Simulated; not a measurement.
## Nudged elastic band, with input and output: SiH$_{3}$Cl

SiH$_{3}$Cl, computed with RKS B3LYP/def2-SVP.

It belongs to a series of runs on one base structure; here: band between the two ends. Figures and captions count atoms from 1; the log counts them from 0 in places.

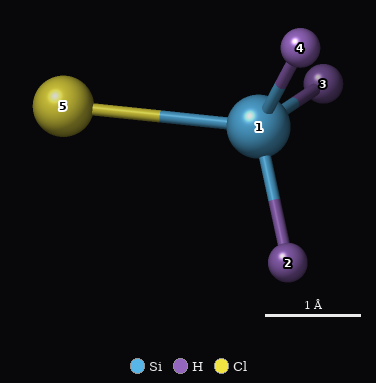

Fig. 1: The starting structure (ball-and-stick view, seen at a tilt; atoms are numbered from 1 in the order of the input).

Input file
```yaml
crystal:
  periodic: [false, false, false]
  atoms:
    - { symbol: Si, position_ang: [0.238212, -0.00726, 0.168572] }
    - { symbol: H, position_ang: [0.231642, -0.029888, 1.655201] }
    - { symbol: H, position_ang: [1.637712, -0.029914, -0.332935] }
    - { symbol: H, position_ang: [-0.457767, 1.210657, -0.32366] }
    - { symbol: Cl, position_ang: [-0.7586, -1.690295, -0.536378] }
basis:
  gaussian: { orbitals: def2-SVP }
hamiltonian:
  xc: b3lyp
neb:
  order_check: false
  images: 9
  f_tol: 0.05
  max_iterations: 60
  final_atoms:
    - { symbol: Si, position_ang: [0.04018121, 0.03757517, -0.9964171] }
    - { symbol: H, position_ang: [1.08383331, 0.17734793, 1.40974898] }
    - { symbol: H, position_ang: [1.63324913, -0.02604533, 0.91503589] }
    - { symbol: H, position_ang: [-0.76435187, 0.96373301, -0.07194854] }
    - { symbol: Cl, position_ang: [-1.10171278, -1.69931078, -0.62561923] }
  initial_path:
    images:
      - { positions_ang: [[0.238212, -0.00726, 0.168572], [0.231642, -0.029888, 1.655201], [1.637712, -0.029914, -0.332935], [-0.457767, 1.210657, -0.32366], [-0.7586, -1.690295, -0.536378]] }
      - { positions_ang: [[0.19053941, -0.00588141, 0.1348367], [0.38516493, -0.02345261, 1.58921822], [1.62667976, -0.02347304, -0.16619141], [-0.50411137, 1.20644884, -0.35641864], [-0.80707373, -1.70034178, -0.57064488]] }
      - { positions_ang: [[0.14286682, -0.00450282, 0.10110141], [0.53868787, -0.01701723, 1.52323545], [1.61564752, -0.01703207, 0.00055219], [-0.55045575, 1.20224068, -0.38917727], [-0.85554746, -1.71038856, -0.60491177]] }
      - { positions_ang: [[0.09519424, -0.00312423, 0.06736611], [0.6922108, -0.01058184, 1.45725267], [1.60461528, -0.01059111, 0.16729578], [-0.59680012, 1.19803252, -0.42193591], [-0.90402119, -1.72043534, -0.63917865]] }
      - { positions_ang: [[0.04752165, -0.00174564, 0.03363081], [0.84573373, -0.00414645, 1.3912699], [1.59358304, -0.00415014, 0.33403938], [-0.6431445, 1.19382436, -0.45469455], [-0.95249492, -1.73048212, -0.67344553]] }
      - { positions_ang: [[-0.00015094, -0.00036705, -0.00010449], [0.99925666, 0.00228894, 1.32528712], [1.5825508, 0.00229082, 0.50078297], [-0.68948887, 1.1896162, -0.48745318], [-1.00096865, -1.7405289, -0.70771242]] }
      - { positions_ang: [[0.00791549, 0.00722139, -0.19936701], [1.01617199, 0.03730073, 1.34217949], [1.59269047, -0.00337641, 0.58363355], [-0.70446147, 1.14443956, -0.40435225], [-1.02111748, -1.73228528, -0.69129378]] }
      - { positions_ang: [[0.01598192, 0.01480984, -0.39862953], [1.03308732, 0.07231253, 1.35907186], [1.60283013, -0.00904364, 0.66648414], [-0.71943407, 1.09926292, -0.32125133], [-1.04126631, -1.72404165, -0.67487514]] }
      - { positions_ang: [[0.02404835, 0.02239828, -0.59789205], [1.05000265, 0.10732433, 1.37596423], [1.6129698, -0.01471087, 0.74933472], [-0.73440667, 1.05408628, -0.2381504], [-1.06141513, -1.71579803, -0.65845651]] }
      - { positions_ang: [[0.03211478, 0.02998673, -0.79715458], [1.06691798, 0.14233613, 1.39285661], [1.62310946, -0.0203781, 0.83218531], [-0.74937927, 1.00890964, -0.15504947], [-1.08156396, -1.7075544, -0.64203787]] }
      - { positions_ang: [[0.04018121, 0.03757517, -0.9964171], [1.08383331, 0.17734793, 1.40974898], [1.63324913, -0.02604533, 0.91503589], [-0.76435187, 0.96373301, -0.07194854], [-1.10171278, -1.69931078, -0.62561923]] }
```

Machine: 1 thread of Intel Xeon (Sapphire Rapids), 192 GiB of memory available, shared host.

Command:
```bash
dft run input.yaml --threads 1 --pin off --max-ram 2048MiB --backend cpu --events-out ev --progress --plain --runs-dir out
```

The program's output
```
Engine: dft, x86_64-unknown-linux-gnu
Functional definition: B3LYP
  parameter a0 = 0.2
  parameter ax = 0.72
  parameter ac = 0.81
  exchange = (1 - a0 - ax)*slater_x + ax*b88_x + a0*exact_x
  correlation = (1 - ac)*vwn_rpa_c + ac*lyp_c
511 factors; integrals over basis functions are off by at most 1.1e-4 eV
mean field evaluation 1: about -20444.4028 eV, gradient 9.7e0 eV
mean field evaluation 2: about -20444.6210 eV, gradient 5.6e0 eV
mean field evaluation 4: about -20444.6927 eV, gradient 2.3e-1 eV
mean field evaluation 8: about -20444.6933 eV, gradient 7.4e-3 eV
mean field -20444.69333575 eV, -751.3286221779 hartree, gradient 8.4e-6 eV, S^2 0.000000; 0 other end points of the search recorded, 0 dependent functions left out
the calculation of the forces begins
reference -20444.69353436 eV, -751.3286294766 hartree; 17, 17 occupied and 34, 34 virtual orbitals, 511 factors
512 factors; integrals over basis functions are off by at most 1.4e-3 eV
mean field evaluation 16: about -20442.1523 eV, gradient 1.2e1 eV
mean field -20442.58334388 eV, -751.2510814070 hartree, gradient 4.2e-5 eV, S^2 0.000000; 0 other end points of the search recorded, 0 dependent functions left out
[... from here on the field's lines of each further geometry are left out, up to the last ...]
NEB iter   1: max|band force component| = 5.503e0 eV/Å  barrier→ = 4.3855 eV  barrier← = 2.2755 eV  Δτ_max = 0.2000 Å  (247 SCF iters)
NEB iter   2: max|band force component| = 2.839e0 eV/Å  barrier→ = 3.1543 eV  barrier← = 1.0443 eV  Δτ_max = 0.2000 Å  (216 SCF iters)
NEB iter   3: max|band force component| = 3.574e0 eV/Å  barrier→ = 3.1018 eV  barrier← = 0.9918 eV  Δτ_max = 0.0991 Å  (205 SCF iters)
NEB iter   4: max|band force component| = 2.716e0 eV/Å  barrier→ = 2.7712 eV  barrier← = 0.6612 eV  Δτ_max = 0.1841 Å  (196 SCF iters)
NEB iter   5: max|band force component| = 1.271e0 eV/Å  barrier→ = 2.7029 eV  barrier← = 0.5929 eV  Δτ_max = 0.1894 Å  (203 SCF iters)
NEB iter   6: max|band force component| = 1.063e0 eV/Å  barrier→ = 2.7609 eV  barrier← = 0.6509 eV  Δτ_max = 0.1348 Å  (214 SCF iters)
NEB iter   7: max|band force component| = 1.063e0 eV/Å  barrier→ = 2.7852 eV  barrier← = 0.6752 eV  Δτ_max = 0.0311 Å  (205 SCF iters)
NEB iter   8: max|band force component| = 2.931e-1 eV/Å  barrier→ = 2.7733 eV  barrier← = 0.6633 eV  CI = image 5  Δτ_max = 0.0172 Å  (189 SCF iters)
NEB iter   9: max|band force component| = 1.820e-1 eV/Å  barrier→ = 2.7751 eV  barrier← = 0.6651 eV  CI = image 5  Δτ_max = 0.0212 Å  (185 SCF iters)
the calculation of the forces begins
reference -20442.58015580 eV, -751.2509642473 hartree; 17, 17 occupied and 34, 34 virtual orbitals, 512 factors
513 factors; integrals over basis functions are off by at most 1.1e-3 eV
mean field evaluation 736: about -20441.9180 eV, gradient 1.0e-2 eV
mean field -20441.91868488 eV, -751.2266556394 hartree, gradient 2.4e-5 eV, S^2 0.000000; 1 other end points of the search recorded, 0 dependent functions left out
the calculation of the forces begins
reference -20441.91888330 eV, -751.2266629310 hartree; 17, 17 occupied and 34, 34 virtual orbitals, 513 factors
NEB iter  10: max|band force component| = 3.933e-2 eV/Å  barrier→ = 2.7747 eV  barrier← = 0.6647 eV  CI = image 5  Δτ_max = 0.0000 Å  (379 SCF iters)
```

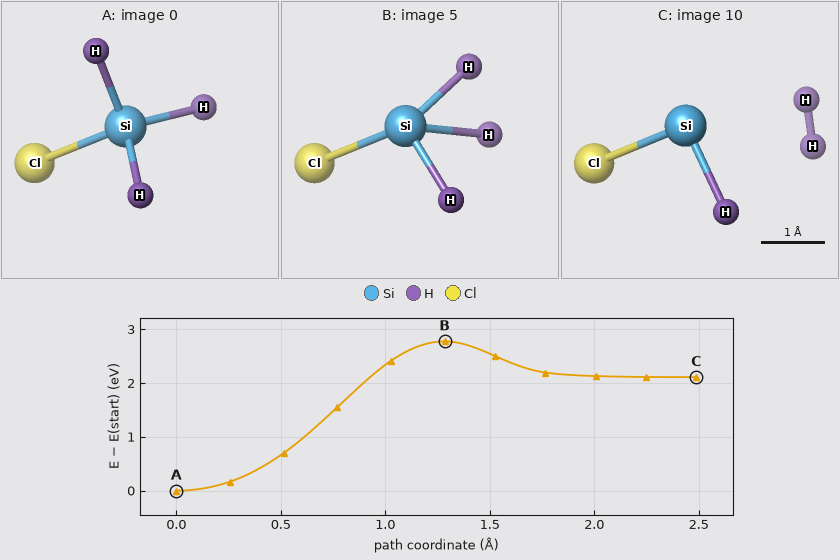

Fig. 2: Images of the last band (counted from 0; ball-and-stick, seen at a tilt) above the energy along the path; the line is a cubic interpolation that uses the forces. The highest image is number 5, 2.775 eV above the start and 0.665 eV above the end (the climbing image); the end lies 2.110 eV above the start. The path is 2.49 Å long. The band converged in 10 iterations.

```
Total energy: -20441.91888330 eV, -751.2266629310 hartree
Atom 0 at     0.264320     0.006682    -0.477996 Å, force    -0.001736     0.034537     0.017235 eV/Å
Atom 1 at     0.570854     0.108431     1.177573 Å, force     0.016596    -0.014087     0.000039 eV/Å
Atom 2 at     1.489495    -0.084476     0.419923 Å, force    -0.015348     0.007970     0.002020 eV/Å
Atom 3 at    -0.554766     1.169763    -0.030243 Å, force     0.009878    -0.021256    -0.020391 eV/Å
Atom 4 at    -0.878704    -1.747099    -0.458456 Å, force    -0.009390    -0.007163     0.001098 eV/Å
Dipole moment:     0.176429     0.222490     0.071392 e Å
this run last wrote the band of iteration 10 to [file]
```

The last band as extended XYZ (Å, eV, eV/Å)
```
5
Properties=species:S:1:pos:R:3:forces:R:3 image=0 energy=-20444.69334
Si    0.2382   -0.0073    0.1686    0.0062  -0.0064   0.0044
H     0.2316   -0.0299    1.6552    0.0000   0.0021   0.0018
H     1.6377   -0.0299   -0.3329    0.0017   0.0021  -0.0006
H    -0.4578    1.2107   -0.3237   -0.0040   0.0029  -0.0028
Cl   -0.7586   -1.6903   -0.5364   -0.0039  -0.0007  -0.0028
5
Properties=species:S:1:pos:R:3:forces:R:3 image=1 energy=-20444.52590
Si    0.2260   -0.0116    0.0866    0.0400   0.0120   0.5848
H     0.3183    0.0146    1.5444   -0.3652  -0.1563   0.6815
H     1.6843   -0.0587   -0.1803   -0.0311   0.0589  -0.7851
H    -0.5356    1.2149   -0.2707    0.1994  -0.0489  -0.4045
Cl   -0.8018   -1.7059   -0.5492    0.1569   0.1343  -0.0766
5
Properties=species:S:1:pos:R:3:forces:R:3 image=2 energy=-20443.99303
Si    0.2195   -0.0141   -0.0243   -0.0438  -0.0450   1.4846
H     0.3796    0.0481    1.4164   -0.7025  -0.2404   1.2254
H     1.6914   -0.0741   -0.0219    0.3833   0.0297  -1.5701
H    -0.5681    1.2246   -0.2036    0.1517   0.0822  -0.8720
Cl   -0.8313   -1.7312   -0.5358    0.2113   0.1734  -0.2679
5
Properties=species:S:1:pos:R:3:forces:R:3 image=3 energy=-20443.14060
Si    0.2264   -0.0111   -0.1612   -0.1943  -0.1460   2.2438
H     0.4343    0.0750    1.3056   -0.9963  -0.2315   1.1256
H     1.6565   -0.0827    0.1359    1.0050  -0.0356  -1.9129
H    -0.5746    1.2185   -0.1372    0.0090   0.3290  -1.0567
Cl   -0.8514   -1.7464   -0.5123    0.1767   0.0841  -0.3998
5
Properties=species:S:1:pos:R:3:forces:R:3 image=4 energy=-20442.27739
Si    0.2448   -0.0033   -0.3185   -0.1533  -0.1297   1.6592
H     0.4940    0.0956    1.2296   -0.8673  -0.1073   0.5662
H     1.5851   -0.0863    0.2837    0.9716  -0.0714  -1.3063
H    -0.5667    1.1979   -0.0785   -0.0398   0.3194  -0.6447
Cl   -0.8659   -1.7505   -0.4854    0.0888  -0.0111  -0.2743
5
Properties=species:S:1:pos:R:3:forces:R:3 image=5 energy=-20441.91869
Si    0.2643    0.0067   -0.4780   -0.0017   0.0345   0.0172
H     0.5709    0.1084    1.1776    0.0166  -0.0141   0.0000
H     1.4895   -0.0845    0.4199   -0.0153   0.0080   0.0020
H    -0.5548    1.1698   -0.0302    0.0099  -0.0213  -0.0204
Cl   -0.8787   -1.7471   -0.4585   -0.0094  -0.0072   0.0011
5
Properties=species:S:1:pos:R:3:forces:R:3 image=6 energy=-20442.19024
Si    0.2613    0.0243   -0.6145   -0.0209   0.1321  -1.0540
H     0.6765    0.1005    1.1353    0.7906  -0.0568  -0.2967
H     1.4019   -0.0716    0.5438   -0.6507   0.1021   0.9553
H    -0.5593    1.1391    0.0031   -0.0392  -0.2345   0.2416
Cl   -0.8892   -1.7389   -0.4370   -0.0798   0.0571   0.1537
5
Properties=species:S:1:pos:R:3:forces:R:3 image=7 energy=-20442.49813
Si    0.2366    0.0503   -0.7739   -0.0881   0.0362  -0.3992
H     0.7618    0.1125    1.1525    0.1935   0.0319   0.0250
H     1.3839   -0.0755    0.6764    0.0026  -0.0081   0.3118
H    -0.5837    1.0762    0.0178   -0.0615  -0.1414   0.0404
Cl   -0.9074   -1.7102   -0.4420   -0.0465   0.0813   0.0221
5
Properties=species:S:1:pos:R:3:forces:R:3 image=8 energy=-20442.56326
Si    0.1661    0.0604   -0.8745   -0.0294  -0.0023  -0.0486
H     0.8669    0.1444    1.2175    0.0464   0.0190   0.0360
H     1.4635   -0.0803    0.7700    0.0442  -0.0013   0.0516
H    -0.6444    1.0211    0.0075   -0.0308  -0.0243  -0.0164
Cl   -0.9610   -1.6923   -0.4896   -0.0304   0.0088  -0.0226
5
Properties=species:S:1:pos:R:3:forces:R:3 image=9 energy=-20442.57996
Si    0.0997    0.0534   -0.9361   -0.0084  -0.0030  -0.0095
H     0.9795    0.1658    1.3055    0.0155   0.0023   0.0122
H     1.5521   -0.0648    0.8441    0.0110   0.0035   0.0121
H    -0.7068    0.9903   -0.0245   -0.0085  -0.0031  -0.0064
Cl   -1.0332   -1.6914   -0.5582   -0.0096   0.0004  -0.0084
5
Properties=species:S:1:pos:R:3:forces:R:3 image=10 energy=-20442.58334
Si    0.0402    0.0376   -0.9964   -0.0044  -0.0057   0.0091
H     1.0838    0.1773    1.4097    0.0063  -0.0035  -0.0138
H     1.6332   -0.0260    0.9150   -0.0022   0.0022   0.0111
H    -0.7644    0.9637   -0.0719   -0.0026   0.0053  -0.0027
Cl   -1.1017   -1.6993   -0.6256    0.0028   0.0017  -0.0037
```

Summary

- outcome: converged
- highest image above the start: 2.775 eV
- highest image above the end: 0.665 eV
- wall time: 74 s
- peak memory: 0.12 GiB

Notes

Whether the highest image is a saddle point, and of what order, was not checked.
